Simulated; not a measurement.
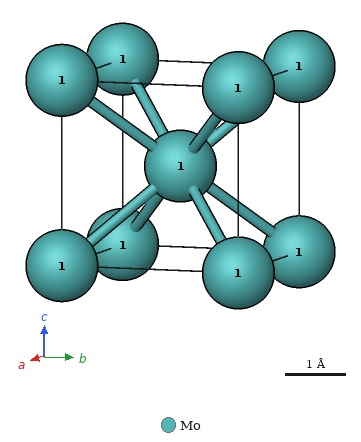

*The structure as given in the input (ball-and-stick view of the cell 2 times as large as that of the calculation, set on its symmetry axes, seen slightly off an axis; atoms are numbered from 1 in the order of the input).*

Near neighbours in the crystal (not all of them lie inside the picture): Mo has 8 Mo at 2.74 Å.

## Mo: geometry relaxation

Mo (Im-3m, 1 atom in the cell), computed with DFT, PBE, PAW with the program's default frozen-core files, scalar-relativistic, no spin polarisation.

The structure was built on a prototype by a generator; it need not be a known phase. It belongs to a series of runs on one base structure; here: bulk cell relaxed. Figures and captions count atoms from 1; the log counts them from 0 in places.

**Output**
```
Engine: dft, x86_64-unknown-linux-gnu
Pseudopotentials: kind: paw
Pseudopotential: Mo, paw, valence charge 14, recommended cutoff 420 eV (normal), Mo.paw
Functional definition: PBE
  parameter kappa = 0.804
  parameter beta = 0.06672455060314922
  exchange = pbe_x(kappa = kappa, mu = beta*pi^2/3)
  correlation = pbe_c(beta = beta)
Crystal: 1 atoms, lattice volume = 15.819 Å³
Basis set: ecut = 420 eV, 321 PW (Γ), exchange–correlation on 40×40×40 points (8 copies of the dense FFT grid, shifted against one another)
Bands: 11, of which v1, the nominal top of the filled ones, is band 7 counted from 1 (6 counted from 0)
Symmetry: 48 space group operations
Space group: Im-3m (ITA 229), of the structure as read, at distance tolerance 2.5e-5 Å
k-points: 220 of 6859
Non-local potential: Mo, projectors of the file, l = 0: 3, l = 1: 2, l = 2: 2, l = 3: 1
PAW form: soft (Blöchl's): semilocal exchange-correlation on the pseudo side does not see the compensation charge
PAW one-centre angular grid: Mo, 590 points (default); XC on 64 Gauss nodes
Initial density: superposition of atomic densities (neutral atoms: chi_scale 0, normalization atom), corrected by the library's trained network
Initial wavefunctions: pseudopotential atomic-orbital guess
Functional: x = pbe(κ = 0.804, μ = 0.2195149727645171), c = pbe(β = 0.06672455060314922)
SCF iter   1: F=—  HF=-4956.032314 eV  |F-HF|=—  |Δ(HF+E_count)|=         —  Δρ=2.49e-3  dr2=5.23e-4  ethr=1.77e-3  ⟨swp⟩=5.0  Hψ=14089  notcnv=0
preconditioner: auto → none  [metal: Δε(μ)=0.014 eV  Ē_g=8.228 eV  σ=0.100 eV  W_gap=0.04  n_scr=0 (ndim 8)  ℏωp=22.9 eV  f_vac=0.000  D(μ)=0.63/eV (n_scr^D=0)]
SCF iter   2: F=—  HF=-4956.032287 eV  |F-HF|=—  |Δ(HF+E_count)|=   2.63e-5  Δρ=1.23e-3  dr2=9.20e-5  ethr=3.74e-6  ⟨swp⟩=2.7  Hψ=5589  notcnv=0
SCF iter   3: F=—  HF=-4956.032304 eV  |F-HF|=—  |Δ(HF+E_count)|=   1.67e-5  Δρ=2.84e-4  dr2=9.13e-6  ethr=6.57e-7  ⟨swp⟩=2.0  Hψ=3973  notcnv=0
SCF iter   4: F=—  HF=-4956.032303 eV  |F-HF|=—  |Δ(HF+E_count)|=   7.01e-7  Δρ=5.71e-5  dr2=1.80e-7  ethr=6.52e-8  ⟨swp⟩=2.1  Hψ=3026  notcnv=0
iter 5 did not close the SCF: its close was put off for the readings that it lacked (scf_convergence_deferred on its scf_iter line)
SCF iter   5: F=-4956.032303 eV  HF=-4956.032303 eV  |F-HF|=2.56e-8  |Δ(HF+E_count)|=   7.08e-9  Δρ=2.40e-5  dr2=3.55e-8  ethr=1.29e-9  ⟨swp⟩=2.0  Hψ=3967  notcnv=0
SCF iter   6: F=-4956.032303 eV  HF=-4956.032303 eV  |F-HF|=2.87e-9  |Δ(HF+E_count)|=   1.26e-8  Δρ=8.79e-6  dr2=4.14e-9  ethr=2.54e-10  ⟨swp⟩=4.5  Hψ=12107  notcnv=0
SCF 1 converged in 6 iterations: F = -4956.032303 eV  dr2 = 4.14e-9
  greatest PAW one-centre occupation: 0.998 electrons in one spin orbital (limit 2), on the Mo atom at site 0 (counted from 0), in its partial waves of l = 0
relax step   1: F+E_penalty+E_count = -4956.03230348 eV  Δ(F+E_penalty+E_count) = +0.000e0 eV  max|allowed force component| = 0.000e0 eV/Å  Δτ_max = 0.0000 Å  P = -0.479 GPa  Ω = 15.819 Å³  (6 SCF iters, dr2 threshold 1.00e-7 eV, accepted)
Crystal: 1 atoms, lattice volume = 15.730 Å³
Initial density: handed on by an earlier stage of this run
Initial wavefunctions: those handed on with the density
iter 1 solved again at ethr=5.23e-8 eV; its pass at ethr=3.10e-3 eV (dr2=7.32e-6 eV) is discarded
SCF iter   1: F=—  HF=-4956.032191 eV  |F-HF|=—  |Δ(HF+E_count)|=         —  Δρ=3.17e-4  dr2=5.66e-6  ethr=5.23e-8  ⟨swp⟩=2.2  Hψ=16833  notcnv=0
preconditioner: auto → none  [metal: Δε(μ)=0.004 eV  Ē_g=8.271 eV  σ=0.100 eV  W_gap=0.01  n_scr=0 (ndim 8)  ℏωp=22.9 eV  f_vac=0.000  D(μ)=0.63/eV (n_scr^D=0)]
SCF iter   2: F=—  HF=-4956.032193 eV  |F-HF|=—  |Δ(HF+E_count)|=   2.30e-6  Δρ=1.63e-4  dr2=1.35e-6  ethr=4.04e-8  ⟨swp⟩=1.0  Hψ=2420  notcnv=0
SCF iter   3: F=-4956.032194 eV  HF=-4956.032194 eV  |F-HF|=6.36e-8  |Δ(HF+E_count)|=   9.62e-7  Δρ=2.27e-5  dr2=7.68e-8  ethr=7.14e-10  ⟨swp⟩=5.4  Hψ=13609  notcnv=0
SCF 2 converged in 3 iterations: F = -4956.032194 eV  dr2 = 7.68e-8
relax step   2: F+E_penalty+E_count = -4956.03219372 eV  Δ(F+E_penalty+E_count) = +1.098e-4 eV  max|allowed force component| = 0.000e0 eV/Å  Δτ_max = 0.0000 Å  P = +0.980 GPa  Ω = 15.730 Å³  energy of the carried Pulay correction = +2.599e-5 eV  (3 SCF iters, dr2 threshold 1.00e-7 eV, rejected (line search))
Crystal: 1 atoms, lattice volume = 15.790 Å³
iter 1 solved again at ethr=2.36e-8 eV; its pass at ethr=3.10e-3 eV (dr2=3.31e-6 eV) is discarded
SCF iter   1: F=—  HF=-4956.032355 eV  |F-HF|=—  |Δ(HF+E_count)|=         —  Δρ=2.12e-4  dr2=2.39e-6  ethr=2.36e-8  ⟨swp⟩=2.2  Hψ=16799  notcnv=0
preconditioner: auto → none  [metal: Δε(μ)=0.005 eV  Ē_g=8.239 eV  σ=0.100 eV  W_gap=0.01  n_scr=0 (ndim 8)  ℏωp=22.9 eV  f_vac=0.000  D(μ)=0.63/eV (n_scr^D=0)]
SCF iter   2: F=—  HF=-4956.032356 eV  |F-HF|=—  |Δ(HF+E_count)|=   1.59e-6  Δρ=1.07e-4  dr2=5.87e-7  ethr=1.70e-8  ⟨swp⟩=1.0  Hψ=2420  notcnv=0
SCF iter   3: F=—  HF=-4956.032356 eV  |F-HF|=—  |Δ(HF+E_count)|=   1.84e-7  Δρ=4.66e-6  dr2=1.33e-9  ethr=4.19e-9  ⟨swp⟩=1.3  Hψ=2786  notcnv=0
SCF iter   4: F=—  HF=-4956.032356 eV  |F-HF|=—  |Δ(HF+E_count)|=  9.19e-11  Δρ=2.36e-6  dr2=8.37e-10  ethr=9.50e-12  ⟨swp⟩=2.0  Hψ=4018  notcnv=0
SCF iter   5: F=-4956.032356 eV  HF=-4956.032356 eV  |F-HF|=6.37e-12  |Δ(HF+E_count)|=  3.28e-10  Δρ=3.04e-7  dr2=9.44e-12  ethr=1.00e-12  ⟨swp⟩=3.8  Hψ=10933  notcnv=0
SCF 3 converged in 5 iterations: F = -4956.032356 eV  dr2 = 9.44e-12
relax step   3: F+E_penalty+E_count = -4956.03235597 eV  Δ(F+E_penalty+E_count) = -5.249e-5 eV  max|allowed force component| = 0.000e0 eV/Å  Δτ_max = 0.0000 Å  P = -0.003 GPa  Ω = 15.790 Å³  energy of the carried Pulay correction = +8.548e-6 eV  (5 SCF iters, accepted)
Initial wavefunctions: pseudopotential atomic-orbital guess (no wavefunctions were taken with the density)
iter 1 solved again at ethr=2.27e-8 eV; its pass at ethr=3.10e-3 eV (dr2=3.17e-6 eV) is discarded
SCF iter   1: F=—  HF=-4956.032350 eV  |F-HF|=—  |Δ(HF+E_count)|=         —  Δρ=3.06e-6  dr2=1.87e-10  ethr=2.27e-8  ⟨swp⟩=3.2  Hψ=21313  notcnv=0
eigensolver tolerance schedule: the retry pair's looser diagonalisation over-reported the residual by 16995.51 of it (diagonalisation noise at 0.14 of the residual, at the tolerance the schedule requests for it); recorded, not acted on — ethr = c·dr2/N_el stays at c = 1.0e-1
SCF iter   2: F=—  HF=-4956.032350 eV  |F-HF|=—  |Δ(HF+E_count)|=   4.85e-7  Δρ=1.66e-6  dr2=5.74e-11  ethr=1.33e-12  ⟨swp⟩=2.7  Hψ=4433  notcnv=0
SCF iter   3: F=-4956.032350 eV  HF=-4956.032350 eV  |F-HF|=4.55e-12  |Δ(HF+E_count)|=  4.00e-11  Δρ=3.20e-7  dr2=6.70e-12  ethr=1.00e-12  ⟨swp⟩=3.4  Hψ=10598  notcnv=0
SCF 4 converged in 3 iterations: F = -4956.032350 eV  dr2 = 6.70e-12
relax step   4: F+E_penalty+E_count = -4956.03234953 eV  Δ(F+E_penalty+E_count) = +6.445e-6 eV  max|allowed force component| = 0.000e0 eV/Å  Δτ_max = 0.0000 Å  P = -0.003 GPa  Ω = 15.790 Å³  stress off target by 3.31e-3 GPa  SCF on the basis re-selected at this cell (its energy is not comparable with the rows above)  (3 SCF iters)
```

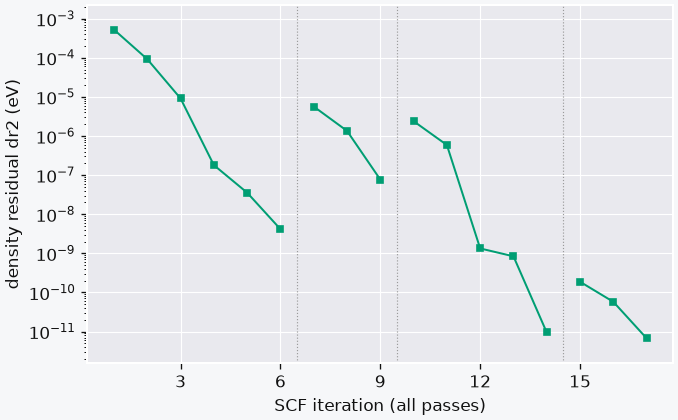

*Convergence of the self-consistent field: density residual dr2 against the SCF iteration. The dotted lines part the SCF passes of the relaxation: geometry steps, rejected trials and re-solves on a re-selected basis.*

The passes take 6, 3, 5 and 3 iterations.

```
basis re-selected at this cell: Δ(F+E_penalty+E_count) = +6.445e-6 eV, ΔP = +0.000 GPa vs the last step (what re-selecting the basis moved, of the pressure what is left beyond the Pulay correction that the steps carried, after the strain that the cell walked since its last selection, with what the two solves' SCF thresholds leave and, on support functions, any second-order correction that the steps lacked; it is no measure of the basis error at this ecutwfc). This SCF's stress stands 3.31e-3 GPa from its target on what of the cell is left free (relax.cell.stress_tol is 5.00e-2 GPa) and its largest allowed force component is 0.00e0 eV/Å (relax.f_tol is 5.00e-3 eV/Å): within both
SCF converged after 3 iterations
Free energy (F): -4956.032350 eV
Harris-Foulkes:  -4956.032350 eV  (|F-HF|=4.55e-12)
Internal energy: -4956.011192 eV  (E = F + TS)
E sigma→0 (E₀):  -4956.021771 eV
Entropy (-TS):   -0.021158 eV (-21.158 meV/atom)
Fermi energy:    20.856407 eV
--- Per-component energies (eV) ---
  E_band       = -58.127046
  E_kinetic    = 440.622559
  E_local      = -791.088243  (includes V_loc(G=0)·N_el)
  E_nonlocal   = 142.555844
  E_hartree    = 261.310797
  E_xc         = -183.487966
  E_vxc        = -229.007604  (∫ρ·V_xc dr)
  E_paw        = -3201.178930  (= ΣΔE_a)
  E_vpaw       = -143.831303  (= ΣTr[D̂ρ^β])
  E_aug_tail   = 0.000042  (compensation charges beyond the density's cutoff)
  E_ewald      = -1624.745296
  E_smearing   = -0.021158  (= −TS)
  E_closure    = 0.000000  (closes the sum)
  Σ components = -4956.032350   (vs F -4956.032350, Δ=0.00e0)
--- Forces (eV/Å), atoms counted from 1 ---
  atom   1  Mo     0.00000000     0.00000000     0.00000000
  max |Σ_I F_I| component: 1.03e-32 eV/Å
--- Stress (GPa, compression-positive) ---
       -0.003312      -0.000000      -0.000000
       -0.000000      -0.003312      -0.000000
       -0.000000      -0.000000      -0.003312
  P = ⅓ Tr σ = -0.0033 GPa (-0.033 kbar)
--- Band table (eV; the first three rows and the last of 220) ---
  k-point 0: bands = ["-40.4199", "-13.7026", "-13.7026", "-13.7026", "13.6651", "19.5155", "19.5155", "19.5155", "22.5012", "22.5012", "35.5389"]
  k-point 1: bands = ["-40.4132", "-13.7419", "-13.7147", "-13.7028", "13.7868", "19.4470", "19.5050", "19.6292", "22.3988", "22.5031", "35.6296"]
  k-point 2: bands = ["-40.3937", "-13.8548", "-13.7497", "-13.7036", "14.1365", "19.2552", "19.4591", "19.9661", "22.1648", "22.5126", "35.8527"]
  k-point 219: bands = ["-39.9897", "-14.6388", "-14.6317", "-14.6317", "15.5344", "15.5552", "24.5964", "24.5964", "24.7274", "29.6566", "30.0818"]
--- Relaxed structure (3 steps of the walk, 2 accepted, 1 SCFs on fresh bases) ---
  F+E_penalty+E_count = -4956.03234953 eV   max|allowed force component| = 0.000e0 eV/Å   (the final SCF, on the basis selected at the relaxed cell)
  cell:  # Å, volume = 15.7898 Å³
    - [-1.580419964677672, 1.580419964677672, 1.580419964677672]
    - [1.580419964677672, -1.580419964677672, 1.580419964677672]
    - [1.580419964677672, 1.580419964677672, -1.580419964677672]
  atoms:
    - { symbol: Mo, position: [0.0, 0.0, 0.0] }
```

**File rho_z.tsv**
```
# z_ang	rho[e/angstrom^3]
# format = dft-planar-average/11
# lattice	-1.580419965	1.580419965	1.580419965
# lattice	1.580419965	-1.580419965	1.580419965
# lattice	1.580419965	1.580419965	-1.580419965
# sites	1
# site	42	0.000000000	0.000000000	0.000000000
0.000000	1.596199e0
0.136868	1.560364e0
0.273737	1.451673e0
0.410605	1.273629e0
0.547474	1.047344e0
0.684342	8.118132e-1
0.821210	6.074622e-1
0.958079	4.593731e-1
1.094947	3.707140e-1
1.231815	3.280531e-1
1.368684	3.158793e-1
1.505552	3.280531e-1
1.642421	3.707140e-1
1.779289	4.593731e-1
1.916157	6.074622e-1
2.053026	8.118132e-1
2.189894	1.047344e0
2.326763	1.273629e0
2.463631	1.451673e0
2.600499	1.560364e0
```

**File v_z.tsv**
```
# z_ang	v_es[eV]	v_tot[eV]
# format = dft-planar-average/11
# xc	pbe
# density_cutoff_ev	1680
# datasets	Mo=:simpson_from_first_knot:soft
# lattice	-1.580419965	1.580419965	1.580419965
# lattice	1.580419965	-1.580419965	1.580419965
# lattice	1.580419965	1.580419965	-1.580419965
# sites	1
# site	42	0.000000000	0.000000000	0.000000000
0.000000	-2.624357e0	-1.813214e1
0.136868	-2.097416e0	-1.750801e1
0.273737	-5.646293e-1	-1.567924e1
0.410605	1.835321e0	-1.278696e1
0.547474	4.883613e0	-9.079310e0
0.684342	8.286188e0	-4.913717e0
0.821210	1.168138e1	-7.467856e-1
0.958079	1.467761e1	2.926440e0
1.094947	1.693830e1	5.686360e0
1.231815	1.828379e1	7.316918e0
1.368684	1.871811e1	7.839521e0
1.505552	1.828379e1	7.316918e0
1.642421	1.693830e1	5.686360e0
1.779289	1.467761e1	2.926440e0
1.916157	1.168138e1	-7.467856e-1
2.053026	8.286188e0	-4.913717e0
2.189894	4.883613e0	-9.079310e0
2.326763	1.835321e0	-1.278696e1
2.463631	-5.646293e-1	-1.567924e1
2.600499	-2.097416e0	-1.750801e1
```

**Trajectory as extended XYZ (Å, eV, eV/Å), 4 frames, from step=1 to step=4**
```
1
Lattice="-1.5814 1.5814 1.5814 1.5814 -1.5814 1.5814 1.5814 1.5814 -1.5814" Properties=species:S:1:pos:R:3:forces:R:3 step=1 energy=-4956.03230 pressure_GPa=-0.48
Mo    0.0000    0.0000    0.0000    0.0000   0.0000   0.0000
1
Lattice="-1.5784 1.5784 1.5784 1.5784 -1.5784 1.5784 1.5784 1.5784 -1.5784" Properties=species:S:1:pos:R:3:forces:R:3 step=2 energy=-4956.03219 pressure_GPa=0.98 accepted=F
Mo    0.0000    0.0000    0.0000    0.0000   0.0000   0.0000
1
Lattice="-1.5804 1.5804 1.5804 1.5804 -1.5804 1.5804 1.5804 1.5804 -1.5804" Properties=species:S:1:pos:R:3:forces:R:3 step=3 energy=-4956.03236 pressure_GPa=-0.00
Mo    0.0000    0.0000    0.0000    0.0000   0.0000   0.0000
1
Lattice="-1.5804 1.5804 1.5804 1.5804 -1.5804 1.5804 1.5804 1.5804 -1.5804" Properties=species:S:1:pos:R:3:forces:R:3 step=4 energy=-4956.03235 pressure_GPa=-0.00
Mo    0.0000    0.0000    0.0000    0.0000   0.0000   0.0000
```

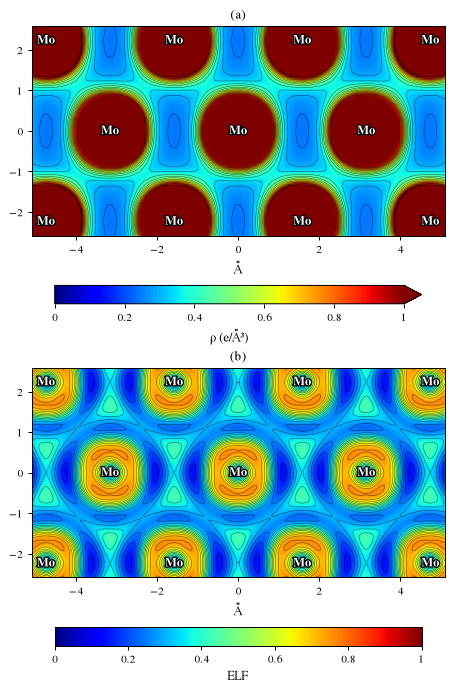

*(a) valence electron density; (b) ELF on the (101̄) plane of the conventional cell.*

The section cuts through Mo sites. Mo–Mo (2.74 Å): ρ at the midpoint is about 0.37 e/Å³; the ELF is about 0.30 at the midpoint (no localised pair between them). Away from the nuclei the density in this plane falls to 0.24 e/Å³ at its lowest. The strong features right at Mo lie inside the PAW spheres (semicore, d or f shells) and say nothing about bonding. The fields are those of the smooth PAW valence density.

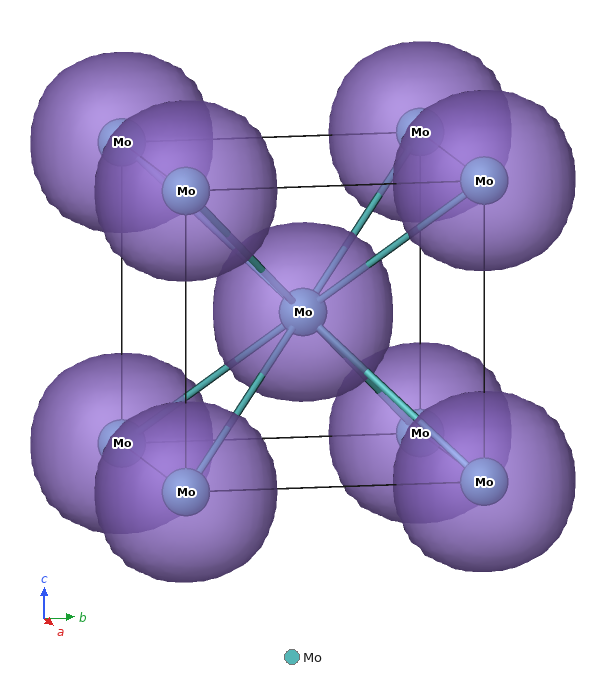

*Isosurface of the valence pseudo-density at 0.8 e/Å³ (purple), seen slightly off an axis. Sticks mark near contacts. The outline is the cell set on symmetry axes.*

At this value the density breaks into separate islands; it holds about 70 % of the electrons treated as valence (semicore included). It is pinched off along the Mo–Mo (2.74 Å) contacts. On the grid the lowest density along these lines, outside the cores, is 0.37 e/Å³ (Mo–Mo, 2.74 Å).

This output came from the following input.

**The input**
```yaml
crystal:
  lattice:
    - [-1.5813925127, 1.5813925127, 1.5813925127]
    - [1.5813925127, -1.5813925127, 1.5813925127]
    - [1.5813925127, 1.5813925127, -1.5813925127]
  atoms:
    - { symbol: Mo, position: [0.0, 0.0, 0.0] }
kpoints:
  mp_grid: { grid: [19, 19, 19] }
scf:
  occupations: { method: fermi_dirac, width: 0.1 }
hamiltonian:
  xc: pbe
  pseudopotentials: { kind: paw }
output:
  forces: true
  stress: true
  write_density: true
  write_potential: true
  elf: true
  volumetric_format: npy
relax:
  f_tol: 0.005
  max_steps: 40
  cell: {}
```

Launched with:
```bash
dft run input.yaml --threads 2 --pin off --max-ram 4096MiB --backend cpu --events-out ev --progress --plain --runs-dir out
```

**Summary**

```tsv
quantity	value
outcome	converged
space group (tolerance 0.01 Å)	Im-3m (229)
electrons treated	14
free energy	−4956.0323 eV
Fermi energy	20.856 eV
pressure	0.00 GPa
final volume	15.79 Å³
largest force (length of the vector) at the end	under 0.001 eV/Å
final cell	a = 2.737 Å, b = 2.737 Å, c = 2.737 Å, α = 109.47°, β = 109.47°, γ = 109.47°
hardware	2 threads of AMD EPYC (Zen 3), 32 GiB of memory available, shared host
wall time	5 s (CPU time 9.3 s)
peak memory	0.39 GiB
```
